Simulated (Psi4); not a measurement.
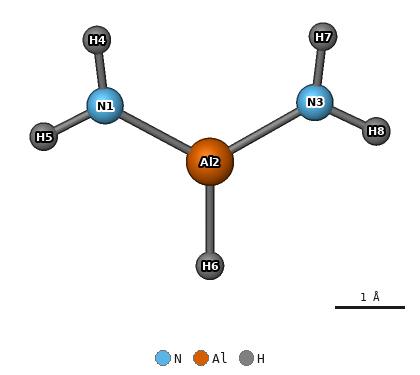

The input geometry (ball-and-stick view, seen at a tilt; atoms are numbered from 1 in the order of the input). Sticks mark near contacts. Bond lengths as drawn: Al–H 1.58 Å, Al–N 1.77 Å and H–N 1.01 Å.

**Property calculation, with input and output: AlN2H5**

AlN2H5, computed with PBE0/def2-TZVPP, RKS, dispersion D4 (Psi4 1.11).

The geometry was optimised with PBE0/def2-TZVP.

**Input (calc.py)**
```python
import psi4

psi4.set_memory(3300000000)
psi4.set_num_threads(2)
psi4.core.set_output_file('alh5n2.out', False)

mol = psi4.geometry("""
0 1
N     -1.000105     0.633554    -1.009800
Al     0.183793     0.443873     0.290984
N      0.757938    -1.163944     0.754630
H     -1.416677    -0.103543    -1.553738
H     -1.353080     1.527311    -1.309821
H      0.732543     1.720264     1.044210
H      0.479375    -2.040084     0.345307
H      1.427442    -1.322194     1.489514
symmetry c1
""")

psi4.set_options({
    'reference': 'rks',
    'scf_type': 'df',
    'dft_radial_points': 99,
    'dft_spherical_points': 590,
})

E, wfn = psi4.energy("pbe0-d4/def2-TZVPP", return_wfn=True)
psi4.oeprop(wfn, "DIPOLE", "MULLIKEN_CHARGES", "LOWDIN_CHARGES", "WIBERG_LOWDIN_INDICES", title="PBE0-D4")
print('E =', round(E, 9))
```

Run on 2 threads of AMD EPYC (Zen 3), 189 GiB of memory available, shared host.

Command:
```bash
python calc.py
```

**Output**
```
=> Loading Basis Set <=

    Name: DEF2-TZVPP
    Role: ORBITAL
    Keyword: BASIS

   => PBE0-D4(BJ,EEQ)ATM: Empirical Dispersion <=

        a1 =       0.400856
        a2 =       5.029288
       alp =      16.000000
        s6 =       1.000000
        s8 =       1.200655
        s9 =       1.000000
        ga =       3.000000
        gc =       2.000000
        wf =       6.000000

         ---------------------------------------------------------
                                   SCF
                              RKS Reference
                        2 Threads,   3147 MiB Core
         ---------------------------------------------------------

  ==> Geometry <==

    Molecular point group: c1
    Full point group: C1

    Geometry (in Angstrom), charge = 0, multiplicity = 1:

       Center              X                  Y                   Z               Mass
    ------------   -----------------  -----------------  -----------------  -----------------
         N           -1.024036274829     0.561430691663    -1.081328448059    14.003074004430
         AL           0.159861725171     0.371749691663     0.219455551941    26.981538530000
         N            0.734006725171    -1.236067308337     0.683101551941    14.003074004430
         H           -1.440608274829    -0.175666308337    -1.625266448059     1.007825032230
         H           -1.377011274829     1.455187691663    -1.381349448059     1.007825032230
         H            0.708611725171     1.648140691663     0.972681551941     1.007825032230
         H            0.455443725171    -2.112207308337     0.273778551941     1.007825032230
         H            1.403510725171    -1.394317308337     1.417985551941     1.007825032230

  Running in c1 symmetry.

  Rotational constants: A =      0.89426  B =      0.20185  C =      0.16468 [cm^-1]
  Rotational constants: A =  26809.19573  B =   6051.43322  C =   4937.03662 [MHz]
  Nuclear repulsion =  101.416851932231850

  Charge       = 0
  Multiplicity = 1
  Electrons    = 32
  Nalpha       = 16
  Nbeta        = 16

  ==> Algorithm <==

  SCF Algorithm Type is DF.
  DIIS enabled.
  MOM disabled.
  Fractional occupation disabled.
  Guess Type is SAD.
  Energy threshold   = 1.00e-06
  Density threshold  = 1.00e-06
  Integral threshold = 1.00e-12

  ==> Primary Basis <==

  Basis Set: DEF2-TZVPP
    Blend: DEF2-TZVPP
    Number of shells: 66
    Number of basis functions: 174
    Number of Cartesian functions: 195
    Spherical Harmonics?: true
    Max angular momentum: 3

  ==> DFT Potential <==

   => LibXC <=

    Version 7.1.2

   => Composite Functional: PBE0-D4BJEEQATM <=

    PBE0-d4bjeeqatm Hyb-GGA Exchange-Correlation Functional

    Deriv               =              1
    GGA                 =           TRUE
    Meta                =          FALSE

    Exchange Hybrid     =           TRUE
    MP2 Hybrid          =          FALSE

   => Exchange Functionals <=

    0.7500   Perdew, Burke & Ernzerhof

   => Exact (HF) Exchange <=

    0.2500               HF

   => Correlation Functionals <=

    1.0000   Perdew, Burke & Ernzerhof

   => LibXC Density Thresholds  <==

    XC_HYB_GGA_XC_PBEH:  1.00E-15

   => Molecular Quadrature <=

    Radial Scheme          =       TREUTLER
    Pruning Scheme         =           NONE
    Nuclear Scheme         =       TREUTLER

    Blocking Scheme        =         OCTREE
    BS radius alpha        =              1
    Pruning alpha          =              1
    Radial Points          =             99
    Spherical Points       =            590
    Total Points           =         446244
    Total Blocks           =           3185
    Max Points             =            256
    Max Functions          =            172
    Weights Tolerance      =       1.00E-15

   => Loading Basis Set <=

    Name: (DEF2-TZVPP AUX)
    Role: JKFIT
    Keyword: DF_BASIS_SCF

  ==> Integral Setup <==

  DFHelper Memory: AOs need 0.088 GiB; user supplied 0.763 GiB.
  SCF_SUBTYPE=INCORE selected. In-core MEM_DF algorithm will be used.
  Using in-core AOs.

  ==> MemDFJK: Density-Fitted J/K Matrices <==

    J tasked:                   Yes
    K tasked:                   Yes
    wK tasked:                   No
    Memory [MiB]:               781
    Algorithm:                 Core
    Schwarz Cutoff:           1E-12
    Mask sparsity (%):       4.1221
    Fitting Condition:        1E-10

   => Auxiliary Basis Set <=

  Basis Set: (DEF2-TZVPP AUX)
    Blend: DEF2-UNIVERSAL-JKFIT
    Number of shells: 118
    Number of basis functions: 372
    Number of Cartesian functions: 441
    Spherical Harmonics?: true
    Max angular momentum: 4

  Cached 100.0% of DFT collocation blocks in 1.542 [GiB].

  Minimum eigenvalue in the overlap matrix is 1.0087337055E-03.
  Reciprocal condition number of the overlap matrix is 1.5265476365E-04.
    Using symmetric orthogonalization.

  ==> Pre-Iterations <==

  SCF Guess: Superposition of Atomic Densities via on-the-fly atomic UHF (no occupation information).

   -------------------------
    Irrep   Nso     Nmo
   -------------------------
     A        174     174
   -------------------------
    Total     174     174
   -------------------------

  ==> Iterations <==

                           Total Energy        Delta E     RMS |[F,P]|

   @DF-RKS iter SAD:  -354.00052643782294   -3.54001e+02   0.00000e+00
   @DF-RKS iter   1:  -354.25019431581319   -2.49668e-01   6.88569e-03 DIIS/ADIIS
   @DF-RKS iter   2:  -353.45434205647047    7.95852e-01   9.37897e-03 DIIS/ADIIS
   @DF-RKS iter   3:  -354.82056782429117   -1.36623e+00   7.22327e-04 DIIS/ADIIS
   @DF-RKS iter   4:  -354.82822053155479   -7.65271e-03   1.88189e-04 DIIS/ADIIS
   @DF-RKS iter   5:  -354.82861308933587   -3.92558e-04   2.38584e-05 DIIS
   @DF-RKS iter   6:  -354.82862108818358   -7.99885e-06   4.74324e-06 DIIS
   @DF-RKS iter   7:  -354.82862147251717   -3.84334e-07   1.04489e-06 DIIS
   @DF-RKS iter   8:  -354.82862148913182   -1.66146e-08   1.99570e-07 DIIS
  Energy and wave function converged.

  ==> Post-Iterations <==

   Electrons on quadrature grid:
      Ntotal   =   32.0000003162 ; deviation = 3.162e-07

    Orbital Energies [Eh]
    ---------------------

    Doubly Occupied:

       1A    -56.109707     2A    -14.341673     3A    -14.341667
       4A     -4.143462     5A     -2.677147     6A     -2.671339
       7A     -2.671244     8A     -0.844016     9A     -0.835365
      10A     -0.486776    11A     -0.477115    12A     -0.455081
      13A     -0.388283    14A     -0.319299    15A     -0.279698
      16A     -0.254636

    Virtual:

      17A      0.017668    18A      0.018362    19A      0.041106
      20A      0.089538    21A      0.098687    22A      0.123471
      23A      0.130147    24A      0.136160    25A      0.169678
      26A      0.199850    27A      0.228127    28A      0.234761
      29A      0.236187    30A      0.266048    31A      0.272515
      32A      0.361723    33A      0.368266    34A      0.406060
      35A      0.440347    36A      0.443664    37A      0.448240
      38A      0.466121    39A      0.469150    40A      0.491953
      41A      0.514061    42A      0.560064    43A      0.570914
      44A      0.584326    45A      0.595999    46A      0.624228
      47A      0.646520    48A      0.729625    49A      0.746491
      50A      0.768322    51A      0.779845    52A      0.784379
      53A      0.794705    54A      0.828373    55A      0.842773
      56A      0.880221    57A      0.938193    58A      0.939873
      59A      1.009386    60A      1.018124    61A      1.030713
      62A      1.086998    63A      1.105026    64A      1.114409
      65A      1.115733    66A      1.143845    67A      1.198375
      68A      1.234834    69A      1.271691    70A      1.296345
      71A      1.318553    72A      1.370988    73A      1.445180
      74A      1.490861    75A      1.541132    76A      1.554122
      77A      1.569289    78A      1.597941    79A      1.619142
      80A      1.664893    81A      1.691065    82A      1.766282
      83A      1.862170    84A      1.943105    85A      2.066117
      86A      2.152846    87A      2.219244    88A      2.233997
      89A      2.259825    90A      2.368757    91A      2.551730
      92A      2.578758    93A      2.600359    94A      2.727656
      95A      2.803665    96A      2.932918    97A      2.992514
      98A      3.015117    99A      3.040318   100A      3.046356
     101A      3.046497   102A      3.151365   103A      3.153710
     104A      3.206523   105A      3.280585   106A      3.288061
     107A      3.325167   108A      3.327080   109A      3.333499
     110A      3.335273   111A      3.352252   112A      3.356398
     113A      3.360629   114A      3.429830   115A      3.535845
     116A      3.547899   117A      3.594687   118A      3.595196
     119A      3.696484   120A      3.698975   121A      3.736831
     122A      3.815044   123A      3.817400   124A      3.872169
     125A      3.895286   126A      3.897054   127A      3.912193
     128A      3.928910   129A      3.930769   130A      3.952045
     131A      3.955243   132A      4.032480   133A      4.119773
     134A      4.197521   135A      4.234633   136A      4.245813
     137A      4.273147   138A      4.331120   139A      4.334226
     140A      4.487989   141A      4.506106   142A      4.521050
     143A      4.572636   144A      4.581250   145A      4.586236
     146A      4.589594   147A      4.715811   148A      4.758504
     149A      4.814334   150A      4.850388   151A      4.984713
     152A      4.987084   153A      5.454607   154A      5.461984
     155A      5.522248   156A      5.531288   157A      5.591607
     158A      5.613151   159A      5.700168   160A      5.736814
     161A      5.743546   162A      5.746192   163A      6.116305
     164A      6.167866   165A      6.488402   166A      6.496062
     167A      6.565241   168A      6.618254   169A      8.749920
     170A      9.259103   171A      9.711411   172A      9.869835
     173A     32.581692   174A     32.662500

    Final Occupation by Irrep:
              A
    DOCC [    16 ]
    NA   [    16 ]
    NB   [    16 ]

  @DF-RKS Final Energy:  -354.82862148913182

   => Energetics <=

    Nuclear Repulsion Energy =            101.4168519322318502
    One-Electron Energy =                -691.4797837353364685
    Two-Electron Energy =                 261.1338730254250322
    DFT Exchange-Correlation Energy =     -25.8962502714127609
    Empirical Dispersion Energy =          -0.0033124400393870
    VV10 Nonlocal Energy =                  0.0000000000000000
    Total Energy =                       -354.8286214891318195

Computation Completed

Properties will be evaluated at   0.000000,   0.000000,   0.000000 [a0]

Properties computed using the SCF density matrix

 Multipole Moments:

 ------------------------------------------------------------------------------------
     Multipole            Electronic (a.u.)      Nuclear  (a.u.)        Total (a.u.)
 ------------------------------------------------------------------------------------

 L = 1.  Multiply by 2.5417464519 to convert [e a0] to [Debye]
 Dipole X            :          0.2144472           -0.3818339           -0.1673867
 Dipole Y            :          0.4972163           -0.8854744           -0.3882581
 Dipole Z            :          0.2940578           -0.5231449           -0.2290871
 Magnitude           :                                                    0.4808779

 ------------------------------------------------------------------------------------

	total time  =         69 seconds =       1.15 minutes

Properties will be evaluated at   0.000000,   0.000000,   0.000000 [a0]

Properties computed using the PBE0-D4 density matrix

 Multipole Moments:

 ------------------------------------------------------------------------------------
     Multipole            Electronic (a.u.)      Nuclear  (a.u.)        Total (a.u.)
 ------------------------------------------------------------------------------------

 L = 1.  Multiply by 2.5417464519 to convert [e a0] to [Debye]
 Dipole X            :          0.2144472           -0.3818339           -0.1673867
 Dipole Y            :          0.4972163           -0.8854744           -0.3882581
 Dipole Z            :          0.2940578           -0.5231449           -0.2290871
 Magnitude           :                                                    0.4808779

 ------------------------------------------------------------------------------------
  Mulliken Charges: (a.u.)
   Center  Symbol    Alpha    Beta     Spin     Total
       1     N     3.74011  3.74011  0.00000 -0.48022
       2    AL     6.24345  6.24345  0.00000  0.51310
       3     N     3.74012  3.74012  0.00000 -0.48023
       4     H     0.42713  0.42713  0.00000  0.14574
       5     H     0.42380  0.42380  0.00000  0.15239
       6     H     0.57446  0.57446  0.00000 -0.14891
       7     H     0.42713  0.42713  0.00000  0.14575
       8     H     0.42381  0.42381  0.00000  0.15238

   Total alpha = 16.00000, Total beta = 16.00000, Total charge =  0.00000

  Lowdin Charges: (a.u.)
   Center  Symbol    Alpha    Beta     Spin     Total
       1     N     3.43600  3.43600  0.00000  0.12801
       2    AL     6.43612  6.43612  0.00000  0.12775
       3     N     3.43600  3.43600  0.00000  0.12799
       4     H     0.52945  0.52945  0.00000 -0.05889
       5     H     0.52762  0.52762  0.00000 -0.05524
       6     H     0.57774  0.57774  0.00000 -0.15548
       7     H     0.52943  0.52943  0.00000 -0.05885
       8     H     0.52764  0.52764  0.00000 -0.05529

  Total alpha = 16.00000, Total beta = 16.00000, Total charge =  0.00000

  Wiberg Bond Indices using Orthogonal Lowdin Orbitals:

  Irrep: 1 Size: 8 x 8

                 1                   2                   3                   4                   5

    1     0.00000000000000     1.40597806446301     0.04777658978392     1.15495512773441     1.14985997270057
    2     1.40597806446301     0.00000000000000     1.40595063219618     0.17495483505130     0.18033456161696
    3     0.04777658978392     1.40595063219618     0.00000000000000     0.00372201555334     0.00453212468825
    4     1.15495512773441     0.17495483505130     0.00372201555334     0.00000000000000     0.13465565312301
    5     1.14985997270057     0.18033456161696     0.00453212468825     0.13465565312301     0.00000000000000
    6     0.03760915517629     0.93984819937608     0.03759367464160     0.00618205421332     0.00491068938898
    7     0.00372529845745     0.17506534841065     1.15487052092758     0.00053567880647     0.00044835880591
    8     0.00453325191516     0.18021057778404     1.14997494180554     0.00044843871866     0.00100409874373

                 6                   7                   8

    1     0.03760915517629     0.00372529845745     0.00453325191516
    2     0.93984819937608     0.17506534841065     0.18021057778404
    3     0.03759367464160     1.15487052092758     1.14997494180554
    4     0.00618205421332     0.00053567880647     0.00044843871866
    5     0.00491068938898     0.00044835880591     0.00100409874373
    6     0.00000000000000     0.00617894013929     0.00490075854145
    7     0.00617894013929     0.00000000000000     0.13464835098998
    8     0.00490075854145     0.13464835098998     0.00000000000000

  Atomic Valences:

 #  #
 Irrep: 1
      1:    3.804437460230812
      2:    4.462342218898230
      3:    3.804420499596410
      4:    1.475453803200519
      5:    1.475745459067418
      6:    1.037223471477018
      7:    1.475472496537331
      8:    1.475720418498567
```

**Standard output**
```
E = -354.828621489
```

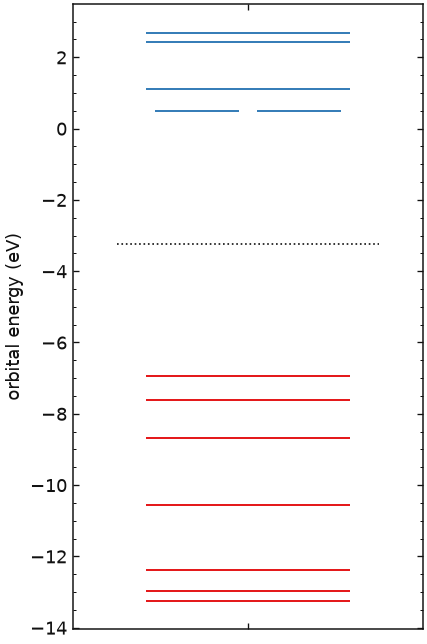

Orbital energies near the frontier; the dotted line parts filled from empty levels, and levels within 0.02 eV of each other stand side by side. Highest filled −6.93 eV, lowest empty 0.48 eV, 7.41 eV apart.

**Results in brief**

```tsv
quantity	value
outcome	converged
total energy	−354.828621 hartree
dispersion energy	−0.003312 hartree
basis functions	174
HOMO	−6.93 eV
LUMO	0.48 eV
dipole moment	1.22 D
wall time	76 s (CPU time 2.2 min)
peak memory	1.9 GiB
```
